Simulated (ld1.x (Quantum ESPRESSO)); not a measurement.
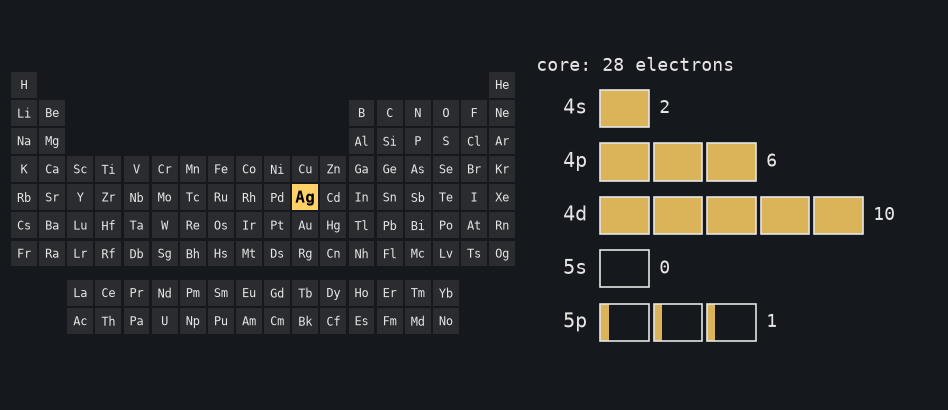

Figure 1. Left, the place of silver in the periodic table; right, the valence shells of the reference configuration: a box for each of the 2l + 1 orbitals, shaded by the share of the shell that is filled, with the electron count at the right.

Run report: Ag, pseudopotential generation

- system: silver (Ag, Z = 47), core [Ar] 3d10, reference valence 4s2 4p6 4d10 5s0 5p1, valence charge 19.
- method: TM potential, PBEsol, fully relativistic, made with ld1.x (Quantum ESPRESSO) 7.5

Input:
```
 &input
   title='Ag', zed=47., rel=2, dft='PBESOL', iswitch=3,
   config='[Kr] 4d10 5s0 5p1', rel_dist='average',
   nld=5, rlderiv=2.20, eminld=-9.0, emaxld=5.0, deld=0.04
 /
 &inputp
   pseudotype=2, tm=.true., lloc=0,
   nlcc=.false.,
   file_pseudopw='Ag.UPF', file_wfcaegen='ae.wfc', file_wfcncgen='nc.wfc', file_beta='beta', file_chi='chi'
 /
3
4P  2  1   6.00   0.00  1.00  1.00  0.0
4D  3  2  10.00   0.00  2.00  2.00  0.0
4S  1  0   2.00   0.00  0.35  0.35  0.0
 &test
   configts(1)='4s2 4p6 4d10 5s0 5p1'
 /
```

Hardware: 1 CPU thread, shared host.

Run as:
```bash
ld1.x < Ag.in > Ag.out
```

Output:
```
     Program LD1 v.7.5
     --------------------------- All-electron run ----------------------------

     Ag
     dirac relativistic calculation

     atomic number is 47.00
     dft =PBESOL   lsd =0 sic =0 latt =0  beta=0.20 tr2=1.0E-14
     Exchange-correlation= PBESOL
                           (   1   4  10   8   0   0   0)
     mesh =1237 r(mesh) =  99.46963 a.u. xmin = -7.00 dx = 0.01250
     1 Ry =  13.60569312 eV, c = 137.03599908

     n l j   nl                  e(Ry)          e(Ha)          e(eV)
     Spin orbit split results
     1 0 0.5 1S 1( 2.00)     -1859.7685      -929.8842    -25303.4389
     2 0 0.5 2S 1( 2.00)      -273.8914      -136.9457     -3726.4822
     2 1 0.5 2P 1( 2.00)      -254.5729      -127.2864     -3463.6402
     2 1 1.5 2P 1( 4.00)      -241.6975      -120.8487     -3288.4617
     3 0 0.5 3S 1( 2.00)       -50.3144       -25.1572      -684.5625
     3 1 0.5 3P 1( 2.00)       -42.6300       -21.3150      -580.0105
     3 1 1.5 3P 1( 4.00)       -40.3577       -20.1788      -549.0944
     4 0 0.5 4S 1( 2.00)        -7.1250        -3.5625       -96.9403
     4 1 0.5 4P 1( 2.00)        -4.7076        -2.3538       -64.0495
     4 1 1.5 4P 1( 4.00)        -4.3325        -2.1663       -58.9468
     3 2 1.5 3D 1( 4.00)       -26.7421       -13.3710      -363.8446
     3 2 2.5 3D 1( 6.00)       -26.2843       -13.1422      -357.6165
     4 2 1.5 4D 1( 4.00)        -0.7197        -0.3599        -9.7922
     4 2 2.5 4D 1( 6.00)        -0.6782        -0.3391        -9.2280
     5 0 0.5 5S 1( 0.00)        -0.4245        -0.2122        -5.7756
     5 1 0.5 5P 1( 0.33)        -0.1309        -0.0655        -1.7814
     5 1 1.5 5P 1( 0.67)        -0.1200        -0.0600        -1.6321
     Averaged results
     1 0     1S 1( 2.00)     -1859.7685      -929.8842    -25303.4389
     2 0     2S 1( 2.00)      -273.8914      -136.9457     -3726.4822
     2 1     2P 1( 6.00)      -245.9893      -122.9946     -3346.8546
     3 0     3S 1( 2.00)       -50.3144       -25.1572      -684.5625
     3 1     3P 1( 6.00)       -41.1151       -20.5576      -559.3998
     4 0     4S 1( 2.00)        -7.1250        -3.5625       -96.9403
     4 1     4P 1( 6.00)        -4.4575        -2.2288       -60.6477
     3 2     3D 1(10.00)       -26.4674       -13.2337      -360.1078
     4 2     4D 1(10.00)        -0.6948        -0.3474        -9.4537
     5 0     5S 1( 0.00)        -0.4245        -0.2122        -5.7756
     5 1     5P 1( 1.00)        -0.1236        -0.0618        -1.6819

     final scf error:  4.8E-15 reached in  32 iterations

     Etot =  -10629.131178 Ry,   -5314.565589 Ha, -144616.696969 eV

     Ekin =   11123.027540 Ry,    5561.513770 Ha,  151336.499308 eV
     Encl =  -25776.640457 Ry,  -12888.320229 Ha, -350709.059803 eV
     Eh   =    4318.095767 Ry,    2159.047884 Ha,   58750.685884 eV
     Exc  =    -293.614028 Ry,    -146.807014 Ha,   -3994.822358 eV

     normalization and overlap integrals

     s(1S/1S) =  1.000000  <r> =   0.0311  <r2> =    0.0013  r(max) =   0.0202
     s(2S/2S) =  1.000000  <r> =   0.1346  <r2> =    0.0214  r(max) =   0.1136
     s(2P/2P) =  1.000000  <r> =   0.1141  <r2> =    0.0160  r(max) =   0.0885
     s(2P/2P) =  1.000000  <r> =   0.1192  <r2> =    0.0173  r(max) =   0.0930
     s(3S/3S) =  1.000000  <r> =   0.3685  <r2> =    0.1555  r(max) =   0.3328
     s(3P/3P) =  1.000000  <r> =   0.3602  <r2> =    0.1509  r(max) =   0.3206
     s(3P/3P) =  1.000000  <r> =   0.3711  <r2> =    0.1600  r(max) =   0.3287
     s(4S/4S) =  1.000000  <r> =   0.9122  <r2> =    0.9440  r(max) =   0.8186
     s(4P/4P) =  1.000000  <r> =   0.9798  <r2> =    1.1017  r(max) =   0.8606
     s(4P/4P) =  1.000000  <r> =   1.0117  <r2> =    1.1752  r(max) =   0.8824
     s(3D/3D) =  1.000000  <r> =   0.3439  <r2> =    0.1410  r(max) =   0.2725
     s(3D/3D) =  1.000000  <r> =   0.3474  <r2> =    0.1437  r(max) =   0.2759
     s(4D/4D) =  1.000000  <r> =   1.3873  <r2> =    2.3762  r(max) =   1.0252
     s(4D/4D) =  1.000000  <r> =   1.4115  <r2> =    2.4663  r(max) =   1.0381
     s(5S/5S) =  1.000000  <r> =   3.0349  <r2> =   10.7065  r(max) =   2.4287
     s(5P/5P) =  1.000000  <r> =   4.6004  <r2> =   25.3701  r(max) =   3.4037
     s(5P/5P) =  1.000000  <r> =   4.8187  <r2> =   27.7917  r(max) =   3.6232

     ------------------------ End of All-electron run ------------------------

     --------------------- Generating NC pseudopotential ---------------------

      Generating local pot.: lloc=0, matching radius rcloc =   0.3500

     Fully relativistic calculation: |psi|^2

     Wfc 4P LC norm =  0.99961609 SC norm =  0.00038385 missing  0.00000006

     Wfc 4P LC norm =  0.99963652 SC norm =  0.00036328 missing  0.00000020

     Wfc 4D LC norm =  0.99979001 SC norm =  0.00020995 missing  0.00000004

     Wfc 4D LC norm =  0.99979588 SC norm =  0.00020109 missing  0.00000303

      Wfc   4P  rcut= 1.000  Using Troullier-Martins method

      Wfc   4P  rcut= 1.000  Using Troullier-Martins method

      Wfc   4D  rcut= 2.013  Using Troullier-Martins method

      Wfc   4D  rcut= 2.013  Using Troullier-Martins method

       Warning: n=1, l=0 expected 0 nodes, found 1
       Setting wfc to zero for this iteration
       (This warning will only be printed once per wavefunction)

     ------------------- End of pseudopotential generation -------------------

     --------------------------- All-electron run ----------------------------

     Ag
     dirac relativistic calculation

     atomic number is 47.00
     dft =PBESOL   lsd =0 sic =0 latt =0  beta=0.20 tr2=1.0E-14
     Exchange-correlation= PBESOL
                           (   1   4  10   8   0   0   0)
     mesh =1237 r(mesh) =  99.46963 a.u. xmin = -7.00 dx = 0.01250
     1 Ry =  13.60569312 eV, c = 137.03599908

     n l j   nl                  e(Ry)          e(Ha)          e(eV)
     Spin orbit split results
     1 0 0.5 1S 1( 2.00)     -1859.7685      -929.8842    -25303.4389
     2 0 0.5 2S 1( 2.00)      -273.8914      -136.9457     -3726.4822
     2 1 0.5 2P 1( 2.00)      -254.5729      -127.2864     -3463.6402
     2 1 1.5 2P 1( 4.00)      -241.6975      -120.8487     -3288.4617
     3 0 0.5 3S 1( 2.00)       -50.3144       -25.1572      -684.5625
     3 1 0.5 3P 1( 2.00)       -42.6300       -21.3150      -580.0105
     3 1 1.5 3P 1( 4.00)       -40.3577       -20.1788      -549.0944
     4 0 0.5 4S 1( 2.00)        -7.1250        -3.5625       -96.9403
     4 1 0.5 4P 1( 2.00)        -4.7076        -2.3538       -64.0495
     4 1 1.5 4P 1( 4.00)        -4.3325        -2.1663       -58.9468
     3 2 1.5 3D 1( 4.00)       -26.7421       -13.3710      -363.8446
     3 2 2.5 3D 1( 6.00)       -26.2843       -13.1422      -357.6165
     4 2 1.5 4D 1( 4.00)        -0.7197        -0.3599        -9.7922
     4 2 2.5 4D 1( 6.00)        -0.6782        -0.3391        -9.2280
     5 0 0.5 5S 1( 0.00)        -0.4245        -0.2122        -5.7756
     5 1 0.5 5P 1( 0.33)        -0.1309        -0.0655        -1.7814
     5 1 1.5 5P 1( 0.67)        -0.1200        -0.0600        -1.6321
     Averaged results
     1 0     1S 1( 2.00)     -1859.7685      -929.8842    -25303.4389
     2 0     2S 1( 2.00)      -273.8914      -136.9457     -3726.4822
     2 1     2P 1( 6.00)      -245.9893      -122.9946     -3346.8546
     3 0     3S 1( 2.00)       -50.3144       -25.1572      -684.5625
     3 1     3P 1( 6.00)       -41.1151       -20.5576      -559.3998
     4 0     4S 1( 2.00)        -7.1250        -3.5625       -96.9403
     4 1     4P 1( 6.00)        -4.4575        -2.2288       -60.6477
     3 2     3D 1(10.00)       -26.4674       -13.2337      -360.1078
     4 2     4D 1(10.00)        -0.6948        -0.3474        -9.4537
     5 0     5S 1( 0.00)        -0.4245        -0.2122        -5.7756
     5 1     5P 1( 1.00)        -0.1236        -0.0618        -1.6819

     final scf error:  4.8E-15 reached in  32 iterations

     Etot =  -10629.131178 Ry,   -5314.565589 Ha, -144616.696969 eV

     Ekin =   11123.027540 Ry,    5561.513770 Ha,  151336.499308 eV
     Encl =  -25776.640457 Ry,  -12888.320229 Ha, -350709.059803 eV
     Eh   =    4318.095767 Ry,    2159.047884 Ha,   58750.685884 eV
     Exc  =    -293.614028 Ry,    -146.807014 Ha,   -3994.822358 eV

     normalization and overlap integrals

     s(1S/1S) =  1.000000  <r> =   0.0311  <r2> =    0.0013  r(max) =   0.0202
     s(2S/2S) =  1.000000  <r> =   0.1346  <r2> =    0.0214  r(max) =   0.1136
     s(2P/2P) =  1.000000  <r> =   0.1141  <r2> =    0.0160  r(max) =   0.0885
     s(2P/2P) =  1.000000  <r> =   0.1192  <r2> =    0.0173  r(max) =   0.0930
     s(3S/3S) =  1.000000  <r> =   0.3685  <r2> =    0.1555  r(max) =   0.3328
     s(3P/3P) =  1.000000  <r> =   0.3602  <r2> =    0.1509  r(max) =   0.3206
     s(3P/3P) =  1.000000  <r> =   0.3711  <r2> =    0.1600  r(max) =   0.3287
     s(4S/4S) =  1.000000  <r> =   0.9122  <r2> =    0.9440  r(max) =   0.8186
     s(4P/4P) =  1.000000  <r> =   0.9798  <r2> =    1.1017  r(max) =   0.8606
     s(4P/4P) =  1.000000  <r> =   1.0117  <r2> =    1.1752  r(max) =   0.8824
     s(3D/3D) =  1.000000  <r> =   0.3439  <r2> =    0.1410  r(max) =   0.2725
     s(3D/3D) =  1.000000  <r> =   0.3474  <r2> =    0.1437  r(max) =   0.2759
     s(4D/4D) =  1.000000  <r> =   1.3873  <r2> =    2.3762  r(max) =   1.0252
     s(4D/4D) =  1.000000  <r> =   1.4115  <r2> =    2.4663  r(max) =   1.0381
     s(5S/5S) =  1.000000  <r> =   3.0349  <r2> =   10.7065  r(max) =   2.4287
     s(5P/5P) =  1.000000  <r> =   4.6004  <r2> =   25.3701  r(max) =   3.4037
     s(5P/5P) =  1.000000  <r> =   4.8187  <r2> =   27.7917  r(max) =   3.6232

     ------------------------ End of All-electron run ------------------------

     Computing logarithmic derivative in   2.21139

       Warning: n=3, l=1 expected 1 nodes, found 0
       Setting wfc to zero for this iteration
       (This warning will only be printed once per wavefunction)

       Warning: n=2, l=1 expected 0 nodes, found 1
       Setting wfc to zero for this iteration
       (This warning will only be printed once per wavefunction)

       Warning: n=3, l=2 expected 0 nodes, found 1
       Setting wfc to zero for this iteration
       (This warning will only be printed once per wavefunction)

 %%%%%%%%%%%%%%%%%%%%%%%%%%%%%%%%%%%%%%%%%%%%%%%%%%%%%%%%%%%%%%%%%%%%%%%%%%%%%%
     Error in routine run_pseudo (1):
     Errors in PS-KS equation
 %%%%%%%%%%%%%%%%%%%%%%%%%%%%%%%%%%%%%%%%%%%%%%%%%%%%%%%%%%%%%%%%%%%%%%%%%%%%%%

     stopping ...
```

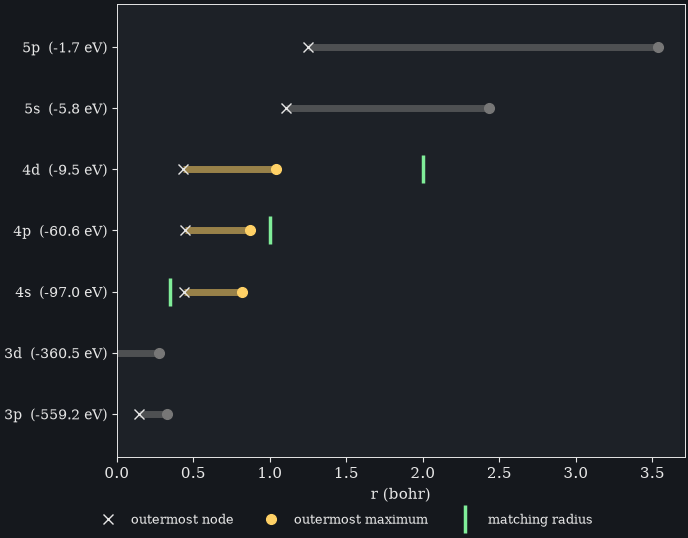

Figure 2. Outer shells of the all-electron reference atom: each bar runs from the outermost node (or the nucleus) to the outermost maximum of u(r); the tick is the radius chosen for the pseudo-wave. Shells without a tick have no pseudo-wave of their own. Levels, nodes and maxima are from ld1.x, scalar-relativistic.

- Radii against the shells: 4s: 0.35 bohr, inside the outermost node; 4p: 1.00 bohr, outside the maximum; 4d: 2.00 bohr, outside the maximum.

What the run reported:

| quantity | value |
| --- | --- |
| outcome | ended with an error |
| wall time | 1.1 s |

What went wrong:

The generator stopped with the message “run_pseudo: Errors in PS-KS equation”. In words: the pseudo-atom solver did not find the valence states with the expected number of nodes, which is the usual sign of a ghost state. The 4s radius (0.350 bohr) lies inside the outermost all-electron node (0.439 bohr).
